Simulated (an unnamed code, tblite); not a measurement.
## Ligand exchange: C2H3BrO + HOF → C2H4O2 + BrF

Species: C2H3BrO (acetyl bromide) `CC(=O)Br`, singlet; HOF (hypofluorous acid) `OF`, singlet; C2H4O2 (acetic acid) `CC(=O)O`, singlet; BrF (bromine fluoride), singlet. The partners trade Br for OH: C–Br and F–OH bonds give way to C–OH and F–Br.

Shapes, held fixed at every level: PBE0-D4/def2-TZVP. Flexible molecules stand in one conformer, not always the lowest. Programs: unnamed code, tblite 0.8.0. The zero-point and thermal change to 298 K, harmonic and unscaled (PBE0-D4/def2-TZVP), is +4.9 kJ/mol.

```tsv
level	kind	ΔH(298 K) (kJ/mol)	less CCSD(T)/def2-TZVPP
GFN2-xTB	semi-empirical	-209.9	-4.0
HF/def2-SVP	Hartree–Fock	-244.7	-38.8
HF/def2-TZVPP	Hartree–Fock	-244.5	-38.6
PBE-D4/def2-TZVPP	GGA	-192.3	+13.6
B3LYP-D4/def2-TZVPP	global hybrid	-206.4	-0.5
PBE0-D4/def2-TZVPP	global hybrid	-207.1	-1.2
B2PLYP/def2-TZVPP	double hybrid	-211.5	-5.6
CCSD/def2-TZVPP	coupled cluster or CI	-214.2	-8.3
CCSD(T)/def2-TZVPP	coupled cluster or CI	-205.9	0.0
```

The highest level, CCSD(T)/def2-TZVPP, gives ΔH(298 K) = -205.9 kJ/mol; the levels span -244.7 to -192.3. The column of differences is taken from that level and isn't an error. No measured value is set beside it here. Relativity is left out for Br. Outer-core shells of Br are correlated, in sets that cover them unevenly.

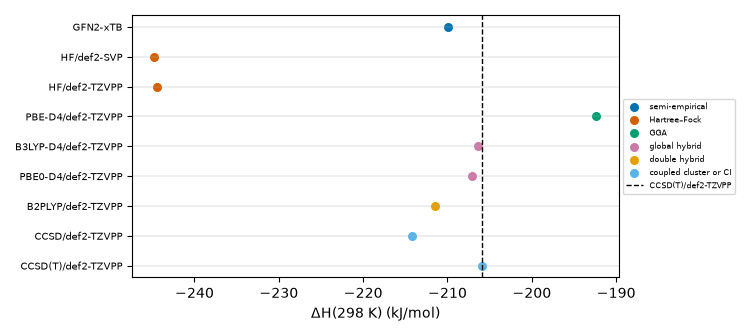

The values of the table, level by level.

Cost: timed runs behind this, on various AMD EPYC, Arm Neoverse and Intel Xeon processors (where recorded). Of these: PBE0-D4/def2-TZVP vibrational analysis in the unnamed code (4 runs, 2 to 8 atoms), 3.3 to 48 s each on 2 to 4 threads. Each time covers all that its run computed. Some hosts were shared, so the times are rough. The unnamed code was a development build.
